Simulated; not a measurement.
## Molecular dynamics of CH4FO2Si

System: CH4FO2Si, multiplicity 2, SMILES [CH2][Si](O)(O)F.
Method: ROKS PBE, rpa/def2-SVP.

The geometry comes from this level: PBE0-D4/def2-TZVP.

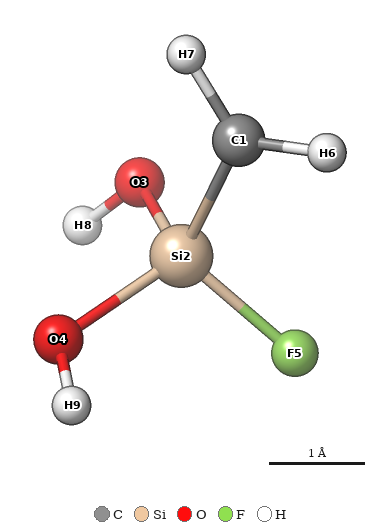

Fig. 1: The starting structure (ball-and-stick view, seen at a tilt; atoms are numbered from 1 in the order of the input). Bond lengths as drawn: C–H 1.08 Å, C–Si 1.82 Å, F–Si 1.60 Å, H–O 0.96 Å and O–Si 1.62 to 1.64 Å.

### The input
```yaml
crystal:
  periodic: [false, false, false]
  atoms:
    - {symbol: C, position_ang: [-0.335138, 0.778374, -1.258505]}
    - {symbol: Si, position_ang: [0.226565, -0.012952, 0.283832]}
    - {symbol: O, position_ang: [1.408556, -1.071174, -0.059093]}
    - {symbol: O, position_ang: [-0.920718, -0.842589, 1.102021]}
    - {symbol: F, position_ang: [0.745480, 1.151994, 1.245488]}
    - {symbol: H, position_ang: [-0.458270, 1.851876, -1.353098]}
    - {symbol: H, position_ang: [-0.581181, 0.204100, -2.145377]}
    - {symbol: H, position_ang: [1.584480, -1.761262, 0.582727]}
    - {symbol: H, position_ang: [-1.581472, -0.344767, 1.584906]}
basis:
  gaussian: {orbitals: def2-SVP}
magnetization: {spin_polarized: false, initial_magnetization: 1}
hamiltonian: {xc: {name: PBE}}
correlation: {method: rpa}
md: {timestep: 1 fs, n_steps: 20, ensemble: nve, temperature: 500, initial_velocities: maxwell_boltzmann, seed: 346}
```

Command:
```bash
dft run in.yaml --threads 4 --pin off --events-out ev --progress --plain --max-ram 10444MiB
```

### What the program printed
```
Error: forces are implemented only for Hartree–Fock and Kohn–Sham states of molecules, for MP2, coupled cluster and FCI on these and for active spaces without a correction or with SC-NEVPT2: ask for no forces
```

### Outcome

- outcome: refused by the program
- hardware: 4 threads of Arm Neoverse V2, 23 GiB of memory available, shared host

The program refused the input: “forces are implemented only for Hartree–Fock and Kohn–Sham states of molecules, for MP2, coupled cluster and FCI on these and for active spaces without a correction or with SC-NEVPT2: ask for no forces”

The run behind this (9 atoms in its input) lasted 0.05 s of wall time on 4 threads of Arm Neoverse V2. The machine was shared, so the time is rough. The program was a development build.
